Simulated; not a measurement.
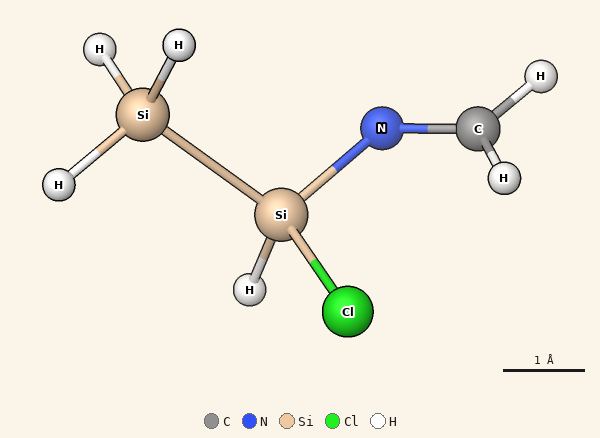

Fig. 1: The starting structure (ball-and-stick view, seen at a tilt). Bond lengths as drawn: Cl–Si 2.13 Å, C–H 1.11 Å, C–N 1.30 Å, H–Si 1.44 to 1.45 Å, N–Si 1.81 Å and Si–Si 2.27 Å.

Molecular dynamics of CH$_{6}$ClNSi$_{2}$ (part 1 of 4)

- system: CH$_{6}$ClNSi$_{2}$
- method: RKS r2SCAN-D4/STO-3G

It belongs to a series of runs on one base structure; here: dynamics from the start.

## Input file
```yaml
crystal:
  periodic: [false, false, false]
  atoms:
    - { symbol: C, position_ang: [-1.72382, 1.476829, 0.492634] }
    - { symbol: "N", position_ang: [-1.422548, 0.20962, 0.487816] }
    - { symbol: Si, position_ang: [-0.1777, -0.345575, -0.701533] }
    - { symbol: Si, position_ang: [1.609993, -1.212536, 0.387099] }
    - { symbol: Cl, position_ang: [0.434459, 1.237737, -1.988101] }
    - { symbol: H, position_ang: [-2.482191, 1.841524, 1.214219] }
    - { symbol: H, position_ang: [-1.293719, 2.258309, -0.174183] }
    - { symbol: H, position_ang: [-0.852201, -1.303637, -1.560326] }
    - { symbol: H, position_ang: [2.550284, -1.748102, -0.570564] }
    - { symbol: H, position_ang: [2.261394, -0.19405, 1.177488] }
    - { symbol: H, position_ang: [1.161347, -2.277119, 1.256052] }
basis:
  gaussian: { orbitals: STO-3G }
hamiltonian:
  xc: r2scan
  dispersion: d4
md:
  timestep: 0.5
  n_steps: 347
  ensemble: nvt_langevin
  temperature: 300.0
  initial_velocities: maxwell_boltzmann
  seed: 796031
  friction: 0.02
  masses: [{ species: H, mass: 2.014 }]
scf:
  lower_state_search: "off"
```

Hardware: 1 thread of Intel Xeon @ 2.70GHz, 189 GiB of memory available, shared host.

Launched with:
```bash
dft run input.yaml --threads 1 --pin off --max-ram 2048MiB --backend cpu --events-out ev --progress --plain --runs-dir out
```

## Output
```
Engine: dft, x86_64-unknown-linux-gnu
Functional definition: r2SCAN
  parameter k0 = 0.174
  parameter k1 = 0.065
  parameter a1 = 4.9479
  exchange = r2scan_x(k0 = k0, k1 = k1, a1 = a1)
  correlation = r2scan_c
these checks for a lower state are left out or cut short: stability, starts, cluster_reference, orbital_swaps, neighbouring_geometries, increment
573 factors; integrals over basis functions are off by at most 8.1e-6 eV
mean field evaluation 1: about -30546.4529 eV, gradient 3.1e1 eV
mean field evaluation 2: about -30540.6685 eV, gradient 5.5e1 eV
mean field evaluation 4: about -30549.9070 eV, gradient 1.7e0 eV
mean field evaluation 8: about -30549.8465 eV, gradient 2.0e-2 eV
mean field -30549.84652308 eV, -1122.6861522936 hartree, gradient 5.2e-6 eV, S^2 0.000000; 0 other end points of the search recorded, 0 dependent functions left out
the calculation of the forces begins
reference -30549.84653012 eV, -1122.6861525522 hartree; 32, 32 occupied and 11, 11 virtual orbitals, 573 factors
md step     0: t =     0.00 fs  T =   272.7 K  F+E_penalty+E_count = -30549.92077659 eV  E_kin = 0.387780 eV  (13 SCF iters)
these checks for a lower state are left out or cut short: stability, starts, cluster_reference, orbital_swaps, neighbouring_geometries, increment
573 factors; integrals over basis functions are off by at most 8.1e-6 eV
mean field evaluation 16: about -30549.9146 eV, gradient 3.5e-1 eV
mean field -30549.84357826 eV, -1122.6860440733 hartree, gradient 3.2e-6 eV, S^2 0.000000; 0 other end points of the search recorded, 0 dependent functions left out
the calculation of the forces begins
reference -30549.84358530 eV, -1122.6860443322 hartree; 32, 32 occupied and 11, 11 virtual orbitals, 573 factors
md step     1: t =     0.50 fs  T =   251.5 K  F+E_penalty+E_count = -30549.91778704 eV  E_kin = 0.357602 eV  (12 SCF iters)
[... from here on the SCF iterations and repeated set-up lines of each step are left out, up to the last step ...]
md step     2: t =     1.00 fs  T =   227.2 K  F+E_penalty+E_count = -30549.90937016 eV  E_kin = 0.323021 eV  (12 SCF iters)
md step     3: t =     1.50 fs  T =   227.7 K  F+E_penalty+E_count = -30549.89573028 eV  E_kin = 0.323741 eV  (12 SCF iters)
md step     4: t =     2.00 fs  T =   231.6 K  F+E_penalty+E_count = -30549.87700196 eV  E_kin = 0.329344 eV  (12 SCF iters)
md step     5: t =     2.50 fs  T =   224.0 K  F+E_penalty+E_count = -30549.85456402 eV  E_kin = 0.318436 eV  (12 SCF iters)
md step     6: t =     3.00 fs  T =   220.7 K  F+E_penalty+E_count = -30549.83074358 eV  E_kin = 0.313760 eV  (13 SCF iters)
md step     7: t =     3.50 fs  T =   219.3 K  F+E_penalty+E_count = -30549.80831527 eV  E_kin = 0.311798 eV  (13 SCF iters)
md step     8: t =     4.00 fs  T =   216.2 K  F+E_penalty+E_count = -30549.78773647 eV  E_kin = 0.307403 eV  (13 SCF iters)
md step     9: t =     4.50 fs  T =   182.3 K  F+E_penalty+E_count = -30549.77151885 eV  E_kin = 0.259269 eV  (13 SCF iters)
md step    10: t =     5.00 fs  T =   166.8 K  F+E_penalty+E_count = -30549.76310448 eV  E_kin = 0.237191 eV  (12 SCF iters)
md step    11: t =     5.50 fs  T =   184.2 K  F+E_penalty+E_count = -30549.76016880 eV  E_kin = 0.261933 eV  (12 SCF iters)
md step    12: t =     6.00 fs  T =   174.7 K  F+E_penalty+E_count = -30549.75999998 eV  E_kin = 0.248365 eV  (12 SCF iters)
md step    13: t =     6.50 fs  T =   189.7 K  F+E_penalty+E_count = -30549.76098577 eV  E_kin = 0.269686 eV  (12 SCF iters)
md step    14: t =     7.00 fs  T =   203.3 K  F+E_penalty+E_count = -30549.76057750 eV  E_kin = 0.289019 eV  (12 SCF iters)
md step    15: t =     7.50 fs  T =   210.7 K  F+E_penalty+E_count = -30549.75872259 eV  E_kin = 0.299579 eV  (12 SCF iters)
md step    16: t =     8.00 fs  T =   202.8 K  F+E_penalty+E_count = -30549.75524516 eV  E_kin = 0.288360 eV  (12 SCF iters)
md step    17: t =     8.50 fs  T =   215.0 K  F+E_penalty+E_count = -30549.74845865 eV  E_kin = 0.305687 eV  (12 SCF iters)
md step    18: t =     9.00 fs  T =   216.5 K  F+E_penalty+E_count = -30549.73733621 eV  E_kin = 0.307804 eV  (19 SCF iters)
md step    19: t =     9.50 fs  T =   194.3 K  F+E_penalty+E_count = -30549.72292502 eV  E_kin = 0.276327 eV  (19 SCF iters)
md step    20: t =    10.00 fs  T =   171.4 K  F+E_penalty+E_count = -30549.70772840 eV  E_kin = 0.243666 eV  (12 SCF iters)
md step    21: t =    10.50 fs  T =   135.1 K  F+E_penalty+E_count = -30549.69471269 eV  E_kin = 0.192067 eV  (12 SCF iters)
md step    22: t =    11.00 fs  T =   125.3 K  F+E_penalty+E_count = -30549.68469309 eV  E_kin = 0.178098 eV  (12 SCF iters)
md step    23: t =    11.50 fs  T =   134.0 K  F+E_penalty+E_count = -30549.67766436 eV  E_kin = 0.190543 eV  (12 SCF iters)
md step    24: t =    12.00 fs  T =   154.6 K  F+E_penalty+E_count = -30549.67239276 eV  E_kin = 0.219773 eV  (12 SCF iters)
md step    25: t =    12.50 fs  T =   169.9 K  F+E_penalty+E_count = -30549.66695949 eV  E_kin = 0.241508 eV  (19 SCF iters)
md step    26: t =    13.00 fs  T =   164.5 K  F+E_penalty+E_count = -30549.66081654 eV  E_kin = 0.233877 eV  (19 SCF iters)
md step    27: t =    13.50 fs  T =   143.1 K  F+E_penalty+E_count = -30549.65417485 eV  E_kin = 0.203487 eV  (19 SCF iters)
md step    28: t =    14.00 fs  T =   146.6 K  F+E_penalty+E_count = -30549.64654504 eV  E_kin = 0.208480 eV  (19 SCF iters)
md step    29: t =    14.50 fs  T =   139.0 K  F+E_penalty+E_count = -30549.63742757 eV  E_kin = 0.197584 eV  (19 SCF iters)
md step    30: t =    15.00 fs  T =   123.8 K  F+E_penalty+E_count = -30549.62784444 eV  E_kin = 0.176081 eV  (12 SCF iters)
md step    31: t =    15.50 fs  T =   114.1 K  F+E_penalty+E_count = -30549.61743541 eV  E_kin = 0.162276 eV  (12 SCF iters)
md step    32: t =    16.00 fs  T =   105.4 K  F+E_penalty+E_count = -30549.60722958 eV  E_kin = 0.149918 eV  (12 SCF iters)
md step    33: t =    16.50 fs  T =    95.0 K  F+E_penalty+E_count = -30549.59992935 eV  E_kin = 0.135145 eV  (12 SCF iters)
md step    34: t =    17.00 fs  T =    89.5 K  F+E_penalty+E_count = -30549.59751933 eV  E_kin = 0.127229 eV  (12 SCF iters)
md step    35: t =    17.50 fs  T =   107.7 K  F+E_penalty+E_count = -30549.59830123 eV  E_kin = 0.153103 eV  (12 SCF iters)
md step    36: t =    18.00 fs  T =   100.1 K  F+E_penalty+E_count = -30549.60076022 eV  E_kin = 0.142368 eV  (12 SCF iters)
md step    37: t =    18.50 fs  T =    93.7 K  F+E_penalty+E_count = -30549.60418847 eV  E_kin = 0.133233 eV  (12 SCF iters)
md step    38: t =    19.00 fs  T =   102.2 K  F+E_penalty+E_count = -30549.60732678 eV  E_kin = 0.145255 eV  (12 SCF iters)
md step    39: t =    19.50 fs  T =   109.1 K  F+E_penalty+E_count = -30549.60944479 eV  E_kin = 0.155087 eV  (12 SCF iters)
md step    40: t =    20.00 fs  T =   105.5 K  F+E_penalty+E_count = -30549.60924411 eV  E_kin = 0.149968 eV  (12 SCF iters)
md step    41: t =    20.50 fs  T =   111.1 K  F+E_penalty+E_count = -30549.60820072 eV  E_kin = 0.158002 eV  (12 SCF iters)
md step    42: t =    21.00 fs  T =   100.4 K  F+E_penalty+E_count = -30549.60681310 eV  E_kin = 0.142764 eV  (12 SCF iters)
md step    43: t =    21.50 fs  T =   104.2 K  F+E_penalty+E_count = -30549.60533492 eV  E_kin = 0.148091 eV  (12 SCF iters)
md step    44: t =    22.00 fs  T =   107.1 K  F+E_penalty+E_count = -30549.60615220 eV  E_kin = 0.152230 eV  (12 SCF iters)
md step    45: t =    22.50 fs  T =   116.2 K  F+E_penalty+E_count = -30549.61003409 eV  E_kin = 0.165289 eV  (12 SCF iters)
md step    46: t =    23.00 fs  T =   127.8 K  F+E_penalty+E_count = -30549.61711725 eV  E_kin = 0.181743 eV  (12 SCF iters)
md step    47: t =    23.50 fs  T =   123.6 K  F+E_penalty+E_count = -30549.62568761 eV  E_kin = 0.175716 eV  (12 SCF iters)
md step    48: t =    24.00 fs  T =   131.1 K  F+E_penalty+E_count = -30549.63413951 eV  E_kin = 0.186477 eV  (12 SCF iters)
md step    49: t =    24.50 fs  T =   150.7 K  F+E_penalty+E_count = -30549.64211802 eV  E_kin = 0.214284 eV  (12 SCF iters)
md step    50: t =    25.00 fs  T =   134.3 K  F+E_penalty+E_count = -30549.64789200 eV  E_kin = 0.191002 eV  (12 SCF iters)
md step    51: t =    25.50 fs  T =   138.8 K  F+E_penalty+E_count = -30549.65168464 eV  E_kin = 0.197335 eV  (12 SCF iters)
md step    52: t =    26.00 fs  T =   154.8 K  F+E_penalty+E_count = -30549.65405918 eV  E_kin = 0.220042 eV  (12 SCF iters)
md step    53: t =    26.50 fs  T =   168.1 K  F+E_penalty+E_count = -30549.65636600 eV  E_kin = 0.239039 eV  (12 SCF iters)
md step    54: t =    27.00 fs  T =   163.4 K  F+E_penalty+E_count = -30549.66128276 eV  E_kin = 0.232346 eV  (12 SCF iters)
md step    55: t =    27.50 fs  T =   177.4 K  F+E_penalty+E_count = -30549.66863413 eV  E_kin = 0.252247 eV  (12 SCF iters)
md step    56: t =    28.00 fs  T =   188.9 K  F+E_penalty+E_count = -30549.67697897 eV  E_kin = 0.268534 eV  (12 SCF iters)
md step    57: t =    28.50 fs  T =   197.2 K  F+E_penalty+E_count = -30549.68561401 eV  E_kin = 0.280461 eV  (12 SCF iters)
md step    58: t =    29.00 fs  T =   185.7 K  F+E_penalty+E_count = -30549.69568584 eV  E_kin = 0.264047 eV  (12 SCF iters)
md step    59: t =    29.50 fs  T =   207.4 K  F+E_penalty+E_count = -30549.70856853 eV  E_kin = 0.294922 eV  (12 SCF iters)
md step    60: t =    30.00 fs  T =   209.4 K  F+E_penalty+E_count = -30549.72257716 eV  E_kin = 0.297753 eV  (12 SCF iters)
md step    61: t =    30.50 fs  T =   223.5 K  F+E_penalty+E_count = -30549.73632076 eV  E_kin = 0.317805 eV  (12 SCF iters)
md step    62: t =    31.00 fs  T =   234.5 K  F+E_penalty+E_count = -30549.74829878 eV  E_kin = 0.333492 eV  (12 SCF iters)
md step    63: t =    31.50 fs  T =   233.9 K  F+E_penalty+E_count = -30549.75708326 eV  E_kin = 0.332570 eV  (19 SCF iters)
md step    64: t =    32.00 fs  T =   229.1 K  F+E_penalty+E_count = -30549.76121531 eV  E_kin = 0.325735 eV  (19 SCF iters)
md step    65: t =    32.50 fs  T =   239.5 K  F+E_penalty+E_count = -30549.76045490 eV  E_kin = 0.340547 eV  (19 SCF iters)
md step    66: t =    33.00 fs  T =   240.8 K  F+E_penalty+E_count = -30549.75467448 eV  E_kin = 0.342445 eV  (19 SCF iters)
md step    67: t =    33.50 fs  T =   234.2 K  F+E_penalty+E_count = -30549.74298425 eV  E_kin = 0.332982 eV  (19 SCF iters)
md step    68: t =    34.00 fs  T =   230.9 K  F+E_penalty+E_count = -30549.72746613 eV  E_kin = 0.328294 eV  (19 SCF iters)
md step    69: t =    34.50 fs  T =   233.3 K  F+E_penalty+E_count = -30549.71102826 eV  E_kin = 0.331658 eV  (19 SCF iters)
md step    70: t =    35.00 fs  T =   232.5 K  F+E_penalty+E_count = -30549.69480758 eV  E_kin = 0.330598 eV  (19 SCF iters)
md step    71: t =    35.50 fs  T =   251.5 K  F+E_penalty+E_count = -30549.68160525 eV  E_kin = 0.357569 eV  (19 SCF iters)
md step    72: t =    36.00 fs  T =   230.1 K  F+E_penalty+E_count = -30549.67367691 eV  E_kin = 0.327121 eV  (12 SCF iters)
md step    73: t =    36.50 fs  T =   234.2 K  F+E_penalty+E_count = -30549.66907889 eV  E_kin = 0.332947 eV  (12 SCF iters)
md step    74: t =    37.00 fs  T =   244.5 K  F+E_penalty+E_count = -30549.66590777 eV  E_kin = 0.347575 eV  (12 SCF iters)
md step    75: t =    37.50 fs  T =   237.0 K  F+E_penalty+E_count = -30549.66492608 eV  E_kin = 0.336934 eV  (12 SCF iters)
md step    76: t =    38.00 fs  T =   240.9 K  F+E_penalty+E_count = -30549.66478840 eV  E_kin = 0.342498 eV  (12 SCF iters)
md step    77: t =    38.50 fs  T =   239.6 K  F+E_penalty+E_count = -30549.66317061 eV  E_kin = 0.340741 eV  (12 SCF iters)
md step    78: t =    39.00 fs  T =   232.0 K  F+E_penalty+E_count = -30549.65941698 eV  E_kin = 0.329939 eV  (12 SCF iters)
md step    79: t =    39.50 fs  T =   229.5 K  F+E_penalty+E_count = -30549.65448998 eV  E_kin = 0.326344 eV  (12 SCF iters)
md step    80: t =    40.00 fs  T =   223.8 K  F+E_penalty+E_count = -30549.64701627 eV  E_kin = 0.318216 eV  (12 SCF iters)
md step    81: t =    40.50 fs  T =   232.9 K  F+E_penalty+E_count = -30549.63730723 eV  E_kin = 0.331164 eV  (12 SCF iters)
md step    82: t =    41.00 fs  T =   239.1 K  F+E_penalty+E_count = -30549.62876421 eV  E_kin = 0.339927 eV  (12 SCF iters)
md step    83: t =    41.50 fs  T =   229.3 K  F+E_penalty+E_count = -30549.62473940 eV  E_kin = 0.325971 eV  (12 SCF iters)
md step    84: t =    42.00 fs  T =   227.3 K  F+E_penalty+E_count = -30549.62474513 eV  E_kin = 0.323179 eV  (12 SCF iters)
md step    85: t =    42.50 fs  T =   219.0 K  F+E_penalty+E_count = -30549.62519549 eV  E_kin = 0.311322 eV  (13 SCF iters)
md step    86: t =    43.00 fs  T =   214.8 K  F+E_penalty+E_count = -30549.62874342 eV  E_kin = 0.305406 eV  (19 SCF iters)
md step    87: t =    43.50 fs  T =   211.8 K  F+E_penalty+E_count = -30549.63441571 eV  E_kin = 0.301158 eV  (19 SCF iters)
md step    88: t =    44.00 fs  T =   218.4 K  F+E_penalty+E_count = -30549.63838676 eV  E_kin = 0.310578 eV  (19 SCF iters)
md step    89: t =    44.50 fs  T =   212.1 K  F+E_penalty+E_count = -30549.64129443 eV  E_kin = 0.301542 eV  (19 SCF iters)
md step    90: t =    45.00 fs  T =   240.4 K  F+E_penalty+E_count = -30549.64191649 eV  E_kin = 0.341787 eV  (19 SCF iters)
md step    91: t =    45.50 fs  T =   241.5 K  F+E_penalty+E_count = -30549.64018444 eV  E_kin = 0.343351 eV  (19 SCF iters)
md step    92: t =    46.00 fs  T =   226.9 K  F+E_penalty+E_count = -30549.63775382 eV  E_kin = 0.322592 eV  (19 SCF iters)
md step    93: t =    46.50 fs  T =   231.9 K  F+E_penalty+E_count = -30549.63435502 eV  E_kin = 0.329669 eV  (19 SCF iters)
md step    94: t =    47.00 fs  T =   238.3 K  F+E_penalty+E_count = -30549.63028461 eV  E_kin = 0.338765 eV  (19 SCF iters)
md step    95: t =    47.50 fs  T =   218.4 K  F+E_penalty+E_count = -30549.62598648 eV  E_kin = 0.310545 eV  (19 SCF iters)
md step    96: t =    48.00 fs  T =   223.5 K  F+E_penalty+E_count = -30549.62249619 eV  E_kin = 0.317837 eV  (19 SCF iters)
md step    97: t =    48.50 fs  T =   206.1 K  F+E_penalty+E_count = -30549.62227102 eV  E_kin = 0.293026 eV  (19 SCF iters)
md step    98: t =    49.00 fs  T =   207.4 K  F+E_penalty+E_count = -30549.62697559 eV  E_kin = 0.294837 eV  (19 SCF iters)
md step    99: t =    49.50 fs  T =   226.3 K  F+E_penalty+E_count = -30549.63636538 eV  E_kin = 0.321781 eV  (19 SCF iters)
md step   100: t =    50.00 fs  T =   236.6 K  F+E_penalty+E_count = -30549.65218633 eV  E_kin = 0.336353 eV  (19 SCF iters)
md step   101: t =    50.50 fs  T =   250.3 K  F+E_penalty+E_count = -30549.67160352 eV  E_kin = 0.355835 eV  (19 SCF iters)
md step   102: t =    51.00 fs  T =   257.3 K  F+E_penalty+E_count = -30549.68886219 eV  E_kin = 0.365907 eV  (19 SCF iters)
md step   103: t =    51.50 fs  T =   269.1 K  F+E_penalty+E_count = -30549.70085417 eV  E_kin = 0.382595 eV  (19 SCF iters)
md step   104: t =    52.00 fs  T =   263.8 K  F+E_penalty+E_count = -30549.70435279 eV  E_kin = 0.375024 eV  (19 SCF iters)
md step   105: t =    52.50 fs  T =   240.7 K  F+E_penalty+E_count = -30549.69774416 eV  E_kin = 0.342293 eV  (19 SCF iters)
md step   106: t =    53.00 fs  T =   242.1 K  F+E_penalty+E_count = -30549.68337995 eV  E_kin = 0.344223 eV  (19 SCF iters)
md step   107: t =    53.50 fs  T =   231.1 K  F+E_penalty+E_count = -30549.66418627 eV  E_kin = 0.328563 eV  (19 SCF iters)
md step   108: t =    54.00 fs  T =   224.5 K  F+E_penalty+E_count = -30549.64082506 eV  E_kin = 0.319175 eV  (12 SCF iters)
md step   109: t =    54.50 fs  T =   201.9 K  F+E_penalty+E_count = -30549.61672078 eV  E_kin = 0.287029 eV  (12 SCF iters)
md step   110: t =    55.00 fs  T =   183.5 K  F+E_penalty+E_count = -30549.59727612 eV  E_kin = 0.260887 eV  (12 SCF iters)
md step   111: t =    55.50 fs  T =   177.3 K  F+E_penalty+E_count = -30549.58560812 eV  E_kin = 0.252025 eV  (12 SCF iters)
md step   112: t =    56.00 fs  T =   180.3 K  F+E_penalty+E_count = -30549.58260362 eV  E_kin = 0.256308 eV  (12 SCF iters)
md step   113: t =    56.50 fs  T =   182.6 K  F+E_penalty+E_count = -30549.58801647 eV  E_kin = 0.259619 eV  (12 SCF iters)
```

Time and hardware: the r2SCAN-D4/STO-3G dynamics run behind this (11 atoms in its input) needed 14 min (wall time) on one thread of Intel Xeon at 2.7 GHz. The machine was shared with other jobs. The program was a development build.
